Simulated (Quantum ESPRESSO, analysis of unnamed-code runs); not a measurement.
# GaN (F-43m):O_N (0), modes by finite differences (Quantum ESPRESSO)

Aim: the highest vibrational modes at O_N in GaN (F-43m), charge 0, from forces under small displacements. Model: a cell of 54 host atoms with 1 N taken out and 1 O put in.

Main program and level: Quantum ESPRESSO 7.5; Quantum ESPRESSO plane-wave DFT, PBE, GBRV 1.5 PBE potentials; relaxation and finite-displacement force constants of a defect supercell.

## 1. Set-up

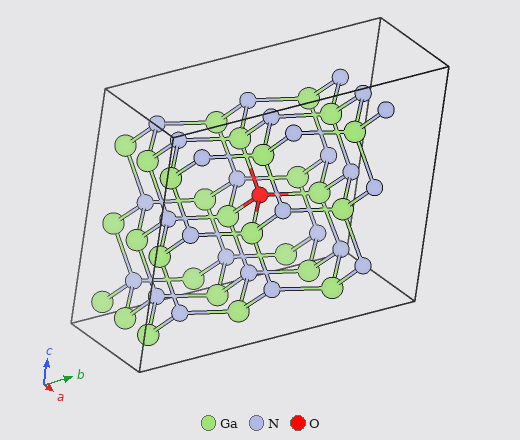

Start, viewed slightly off an axis; gallium green, nitrogen light blue, oxygen red.

The cell holds 54 atoms: 27 Ga, 26 N and 1 O. Cell: a = 9.640 Å, b = 9.640 Å, c = 9.640 Å, α = 60.0°, β = 60.0°, γ = 60.0°. It derives from GaN. Nearest the centre at fractional (0.417, 0.417, 0.417): O28 at 0.01 Å, Ga33 at 1.94 Å, Ga29 at 1.96 Å, Ga27 at 1.96 Å, Ga45 at 1.96 Å, N34 at 3.18 Å, N16 at 3.19 Å, N26 at 3.21 Å.

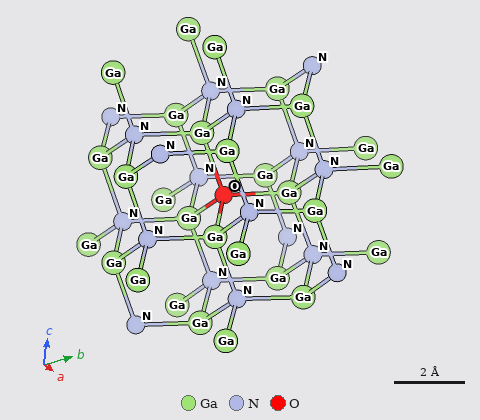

The atoms within 5 Å of the centre.

The host's cell was relaxed beforehand at this level; the supercell's shortest repeat is 9.6 Å, and it is sampled at the zone centre.

## 2. Relaxation

Harmonic modes want a structure without forces; the start is slightly displaced and has no symmetry.

The input, pw.in:

```
&CONTROL
  calculation = 'relax'
  prefix = 'pwscf'
  outdir = './tmp'
  pseudo_dir = './pseudo'
  tprnfor = .true.
  disk_io = 'low'
  nstep = 90
  forc_conv_thr = 0.00047
  etot_conv_thr = 0.0001
/
&SYSTEM
  ibrav = 0
  A = 9.63996584
  nat = 54
  ntyp = 3
  ecutwfc = 45
  ecutrho = 360
  nbnd = 333
  occupations = 'smearing'
  smearing = 'fd'
  degauss = 0.00073499
  nspin = 2
  starting_magnetization(1) = 0.0263
  starting_magnetization(2) = 0.1
  starting_magnetization(3) = 0.0833
  tot_magnetization = 1
  nosym = .true.
/
&ELECTRONS
  conv_thr = 5d-08
  electron_maxstep = 100
  mixing_beta = 0.3
/
&IONS
  ion_dynamics = 'bfgs'
/
ATOMIC_SPECIES
Ga    69.7230 ga_pbe_v1.4.uspp.F.UPF
N     14.0070 n_pbe_v1.2.uspp.F.UPF
O     15.9990 o_pbe_v1.2.uspp.F.UPF
CELL_PARAMETERS alat
   0.0000000000    0.7071067810    0.7071067810
   0.7071067810    0.0000000000    0.7071067810
   0.7071067810    0.7071067810    0.0000000000
ATOMIC_POSITIONS alat
Ga     0.0000019141    0.0004648547   -0.0004265646
N      0.1164653496    0.1171436524    0.1163081062
Ga     0.2357958451    0.2377876649   -0.0007658842
N      0.3525879178    0.3543155955    0.1184064542
Ga     0.4715685475    0.4699566918   -0.0000455165
N      0.5903375579    0.5871640232    0.1171390699
Ga     0.2327439157   -0.0020065492    0.2328364799
N      0.3531875835    0.1158789554    0.3539754838
Ga     0.4716484288    0.2354113916    0.2317861266
N      0.5884174327    0.3534779219    0.3537297018
Ga     0.7047258559    0.4706611260    0.2341796630
N      0.8236993425    0.5909064325    0.3522968487
Ga     0.4713539162    0.0013761302    0.4704964255
N      0.5890818401    0.1180230148    0.5893548967
Ga     0.7052005670    0.2358207362    0.4735188799
N      0.8225505198    0.3548906089    0.5894413683
Ga     0.9418108992    0.4745172130    0.4725906136
N      1.0587940514    0.5893715997    0.5901529925
Ga    -0.0002937492    0.2367648838    0.2355987579
N      0.1188893821    0.3557917634    0.3525020451
Ga     0.2360183485    0.4706836038    0.2359002928
N      0.3517060895    0.5883542447    0.3532481052
Ga     0.4728030171    0.7088887717    0.2336428218
N      0.5880191697    0.8259645072    0.3504531412
Ga     0.2349815578    0.2355508797    0.4733604637
N      0.3546261182    0.3530442392    0.5886821386
Ga     0.4710152111    0.4737751661    0.4707385044
O      0.5887831174    0.5898042872    0.5890677293
Ga     0.7067998023    0.7053732679    0.4713865930
N      0.8242676889    0.8267724317    0.5902718710
Ga     0.4713669526    0.2367422760    0.7065779364
N      0.5908927827    0.3535449886    0.8258656670
Ga     0.7050981225    0.4719439625    0.7044798980
N      0.8217908943    0.5887818781    0.8235576039
Ga     0.9430643111    0.7105996719    0.7058126013
N      1.0596893014    0.8252775242    0.8257250507
Ga    -0.0002744917    0.4710840885    0.4724975685
N      0.1186601179    0.5876472284    0.5891324429
Ga     0.2357571674    0.7054659796    0.4718088360
N      0.3522183912    0.8264704684    0.5895555677
Ga     0.4715434835    0.9418893881    0.4712199611
N      0.5861471134    1.0588996764    0.5898202376
Ga     0.2323901629    0.4727218622    0.7043898162
N      0.3547308923    0.5879400387    0.8261700385
Ga     0.4716082836    0.7047154318    0.7090504840
N      0.5914989790    0.8248555172    0.8245316914
Ga     0.7068580244    0.9412916827    0.7088162063
N      0.8241131593    1.0605805180    0.8237235244
Ga     0.4704303371    0.4694163521    0.9447650689
N      0.5890158871    0.5907586462    1.0606809048
Ga     0.7060262737    0.7065984515    0.9419373094
N      0.8249702957    0.8243739876    1.0601934866
Ga     0.9406639486    0.9415535712    0.9453827914
N      1.0596157177    1.0590199782    1.0611850587
K_POINTS gamma
```

Launch:

```sh
$ OMP_NUM_THREADS=1 mpirun -n 4 pw.x -in pw.in > pw.out
```

What it wrote:

```text
[shortened: banners, details of potentials and solvers, and blank lines are left out]
     gamma-point specific algorithms are used
     one sub-group per band group will be used
     scalapack distributed-memory algorithm (size of sub-group:  2*  2 procs)
     bravais-lattice index     =            0
     lattice parameter (alat)  =      18.2169  a.u.
     unit-cell volume          =    4274.7241 (a.u.)^3
     number of atoms/cell      =           54
     number of atomic types    =            3
     number of electrons       =       649.00 (up: 325.00, down: 324.00)
     number of Kohn-Sham states=          333
     kinetic-energy cutoff     =      45.0000  Ry
     charge density cutoff     =     360.0000  Ry
     scf convergence threshold =      5.0E-08
     mixing beta               =       0.3000
     number of iterations used =            8  plain     mixing
     energy convergence thresh.=      1.0E-04
     force convergence thresh. =      4.7E-04
     Exchange-correlation= SLA  PW   PBE  PBE
                           (   1   4   3   4   0   0   0)
     nstep                     =           90
     crystal axes: (cart. coord. in units of alat)
               a(1) = (   0.000000   0.707107   0.707107 )
               a(2) = (   0.707107   0.000000   0.707107 )
               a(3) = (   0.707107   0.707107   0.000000 )
     PseudoPot. # 1 for Ga read from file:
     ga_pbe_v1.4.uspp.F.UPF
     Pseudo is Ultrasoft + core correction, Zval = 19.0
[...]
PseudoPot. # 2 for N  read from file:
     n_pbe_v1.2.uspp.F.UPF
     Pseudo is Ultrasoft + core correction, Zval =  5.0
     PseudoPot. # 3 for O  read from file:
     o_pbe_v1.2.uspp.F.UPF
     Pseudo is Ultrasoft + core correction, Zval =  6.0
[...]
atomic species   valence    mass     pseudopotential
     Ga               19.00    69.72300     Ga( 1.00)
     N                 5.00    14.00700     N ( 1.00)
     O                 6.00    15.99900     O ( 1.00)
     Starting magnetic structure
     atomic species   magnetization
     Ga              0.026
     N               0.100
     O               0.083
     No symmetry found
     site n.     atom                  positions (alat units)
         1        Ga     tau(   1) = (   0.0000019   0.0004649  -0.0004266  )
         2        N      tau(   2) = (   0.1164653   0.1171437   0.1163081  )
         3        Ga     tau(   3) = (   0.2357958   0.2377877  -0.0007659  )
         4        N      tau(   4) = (   0.3525879   0.3543156   0.1184065  )
[...]
number of k points=     1  Fermi-Dirac smearing, width (Ry)=  0.0007
                       cart. coord. in units 2pi/alat
        k(    1) = (   0.0000000   0.0000000   0.0000000), wk =   1.0000000
     Dense  grid:   246405 G-vectors     FFT dimensions: ( 120, 120, 120)
     Smooth grid:    87056 G-vectors     FFT dimensions: (  80,  80,  80)
     Generating pointlists ...
     new r_m :   0.0819 (alat units)  1.4921 (a.u.) for type    1
     new r_m :   0.0819 (alat units)  1.4921 (a.u.) for type    2
     new r_m :   0.0833 (alat units)  1.5167 (a.u.) for type    3
     starting charge     621.9997, renormalised to     649.0000
     Self-consistent Calculation
     iteration #  1     ecut=    45.00 Ry     beta= 0.30
     total energy              =  -11742.40115210 Ry
     estimated scf accuracy    <     134.68925200 Ry
     total magnetization       =     1.00 Bohr mag/cell
     absolute magnetization    =     4.73 Bohr mag/cell
     iteration #  2     ecut=    45.00 Ry     beta= 0.30
     total energy              =  -11771.26441968 Ry
     estimated scf accuracy    <       1.47512496 Ry
     total magnetization       =     1.00 Bohr mag/cell
[...]
[... 79 further cycles ...]
[...]
iteration #  7     ecut=    45.00 Ry     beta= 0.30
     total energy              =  -11771.43359024 Ry
     estimated scf accuracy    <          1.0E-09 Ry
     total magnetization       =     1.00 Bohr mag/cell
     absolute magnetization    =     1.06 Bohr mag/cell
     iteration #  8     ecut=    45.00 Ry     beta= 0.30
     Magnetic moment per site  (integrated on atomic sphere of radius R)
     atom   1 (R=0.082)  charge= 15.9161  magn=  0.0025
     atom   2 (R=0.082)  charge=  4.1276  magn=  0.0123
     atom   3 (R=0.082)  charge= 15.9157  magn=  0.0047
     atom   4 (R=0.082)  charge=  4.1275  magn=  0.0123
[...]
End of self-consistent calculation
 ------ SPIN UP ------------
          k = 0.0000 0.0000 0.0000 ( 11038 PWs)   bands (ev):
   -82.6873 -82.6869 -82.6867 -82.6864 -82.5977 -82.5974 -82.5972 -82.5971
   -82.5970 -82.5969 -82.5968 -82.5968 -82.3041 -82.3040 -82.3040 -82.3039
   -82.3038 -82.3037 -82.2986 -82.2983 -82.2980 -82.2979 -82.2977 -82.2975
   -82.2932 -82.2932 -82.2930 -82.2930 -82.2929 -82.2927 -82.2535 -82.2534
[...]
------ SPIN DOWN ----------
          k = 0.0000 0.0000 0.0000 ( 11038 PWs)   bands (ev):
   -82.6849 -82.6845 -82.6843 -82.6841 -82.5961 -82.5957 -82.5956 -82.5955
   -82.5954 -82.5953 -82.5952 -82.5951 -82.3030 -82.3030 -82.3030 -82.3028
   -82.3028 -82.3027 -82.2973 -82.2970 -82.2967 -82.2966 -82.2964 -82.2963
   -82.2921 -82.2920 -82.2919 -82.2919 -82.2917 -82.2915 -82.2529 -82.2528
[...]
the spin up/dw Fermi energies are    13.3833   11.0935 ev
!    total energy              =  -11771.43359024 Ry
     estimated scf accuracy    <          6.0E-11 Ry
     smearing contrib. (-TS)   =       0.00000000 Ry
     internal energy E=F+TS    =  -11771.43359024 Ry
     The total energy is F=E-TS. E is the sum of the following terms:
     one-electron contribution =   -9192.49303976 Ry
     hartree contribution      =    4934.82104622 Ry
     xc contribution           =   -1461.76778613 Ry
     ewald contribution        =   -6051.99381058 Ry
     total magnetization       =     1.00 Bohr mag/cell
     absolute magnetization    =     1.06 Bohr mag/cell
     convergence has been achieved in   8 iterations
     Forces acting on atoms (cartesian axes, Ry/au):
     atom    1 type  1   force =    -0.00005790   -0.00001790    0.00007194
     atom    2 type  2   force =    -0.00007960    0.00000887   -0.00008383
     atom    3 type  1   force =     0.00007594    0.00023551   -0.00022909
     atom    4 type  2   force =     0.00015240    0.00002758    0.00012956
[...]
Total force =     0.002248     Total SCF correction =     0.000061
     Energy error            =      1.3E-05 Ry
     Gradient error          =      5.6E-04 Ry/Bohr
     number of scf cycles    =  11
     number of bfgs steps    =  10
     energy             old  =  -11771.4335768846 Ry
     energy             new  =  -11771.4335902425 Ry
     CASE: energy            _new < energy            _old
     new trust radius        =       0.0014416519 bohr
     new conv_thr            =       0.0000000005 Ry
ATOMIC_POSITIONS (alat)
Ga              -0.0006816110       -0.0001825045       -0.0004252780
N                0.1172509658        0.1178253892        0.1175991258
Ga               0.2350330697        0.2356214132       -0.0000266051
N                0.3529187937        0.3535892772        0.1174146321
[...]
Generating pointlists ...
     Self-consistent Calculation
     iteration #  1     ecut=    45.00 Ry     beta= 0.30
     total energy              =  -11771.43359688 Ry
     estimated scf accuracy    <       0.00000338 Ry
     total magnetization       =     1.00 Bohr mag/cell
     absolute magnetization    =     1.06 Bohr mag/cell
     iteration #  2     ecut=    45.00 Ry     beta= 0.30
     total energy              =  -11771.43359710 Ry
     estimated scf accuracy    <       0.00000062 Ry
     total magnetization       =     1.00 Bohr mag/cell
[...]
iteration #  6     ecut=    45.00 Ry     beta= 0.30
     total energy              =  -11771.43359713 Ry
     estimated scf accuracy    <          8.9E-10 Ry
     total magnetization       =     1.00 Bohr mag/cell
     absolute magnetization    =     1.06 Bohr mag/cell
     iteration #  7     ecut=    45.00 Ry     beta= 0.30
     Magnetic moment per site  (integrated on atomic sphere of radius R)
     atom   1 (R=0.082)  charge= 15.9161  magn=  0.0025
     atom   2 (R=0.082)  charge=  4.1274  magn=  0.0123
     atom   3 (R=0.082)  charge= 15.9157  magn=  0.0047
     atom   4 (R=0.082)  charge=  4.1272  magn=  0.0123
[...]
End of self-consistent calculation
 ------ SPIN UP ------------
          k = 0.0000 0.0000 0.0000 ( 11038 PWs)   bands (ev):
   -82.6877 -82.6874 -82.6873 -82.6873 -82.5981 -82.5979 -82.5978 -82.5977
   -82.5977 -82.5976 -82.5975 -82.5975 -82.3042 -82.3040 -82.3038 -82.3037
   -82.3037 -82.3035 -82.2984 -82.2981 -82.2979 -82.2978 -82.2977 -82.2976
   -82.2933 -82.2931 -82.2931 -82.2930 -82.2929 -82.2925 -82.2535 -82.2534
[...]
------ SPIN DOWN ----------
          k = 0.0000 0.0000 0.0000 ( 11038 PWs)   bands (ev):
   -82.6853 -82.6850 -82.6849 -82.6849 -82.5965 -82.5963 -82.5961 -82.5961
   -82.5960 -82.5960 -82.5959 -82.5958 -82.3032 -82.3030 -82.3027 -82.3026
   -82.3026 -82.3024 -82.2971 -82.2969 -82.2967 -82.2965 -82.2965 -82.2964
   -82.2922 -82.2920 -82.2919 -82.2918 -82.2917 -82.2913 -82.2530 -82.2529
[...]
the spin up/dw Fermi energies are    13.3832   11.0934 ev
!    total energy              =  -11771.43359713 Ry
     estimated scf accuracy    <          2.4E-10 Ry
     smearing contrib. (-TS)   =       0.00000000 Ry
     internal energy E=F+TS    =  -11771.43359713 Ry
     The total energy is F=E-TS. E is the sum of the following terms:
     one-electron contribution =   -9192.47598953 Ry
     hartree contribution      =    4934.81251754 Ry
     xc contribution           =   -1461.76778605 Ry
     ewald contribution        =   -6052.00233910 Ry
     total magnetization       =     1.00 Bohr mag/cell
     absolute magnetization    =     1.06 Bohr mag/cell
     convergence has been achieved in   7 iterations
     Forces acting on atoms (cartesian axes, Ry/au):
     atom    1 type  1   force =    -0.00001445    0.00012882    0.00006217
     atom    2 type  2   force =    -0.00001296   -0.00011036   -0.00007552
     atom    3 type  1   force =     0.00013156    0.00026298    0.00003057
     atom    4 type  2   force =     0.00011744    0.00000356    0.00020768
[...]
Total force =     0.001856     Total SCF correction =     0.000077
     Energy error            =      6.9E-06 Ry
     Gradient error          =      4.1E-04 Ry/Bohr
     bfgs converged in  12 scf cycles and  11 bfgs steps
     (criteria: energy <  1.0E-04 Ry, force <  4.7E-04 Ry/Bohr)
     End of BFGS Geometry Optimization
     Final energy             =  -11771.4335971338 Ry
Begin final coordinates
ATOMIC_POSITIONS (alat)
Ga              -0.0006816110       -0.0001825045       -0.0004252780
N                0.1172509658        0.1178253892        0.1175991258
Ga               0.2350330697        0.2356214132       -0.0000266051
N                0.3529187937        0.3535892772        0.1174146321
[...]
End final coordinates
   JOB DONE.
```

Wall time 17 min (4 MPI ranks of Arm Neoverse V1, shared host); peak memory 1.9 GiB; 69 min of CPU time.

(Continued in part 2 of 2.)

[Logs are printed without paths, hosts, clocks, repeated set-up lines and the standing remarks that a program may print on its own settings, such as how far it seeks lower states.]

[Hosts, paths, dates, database ids (printed as entryN), source tags and the programs' standing remarks are cut or masked in the printed files.]
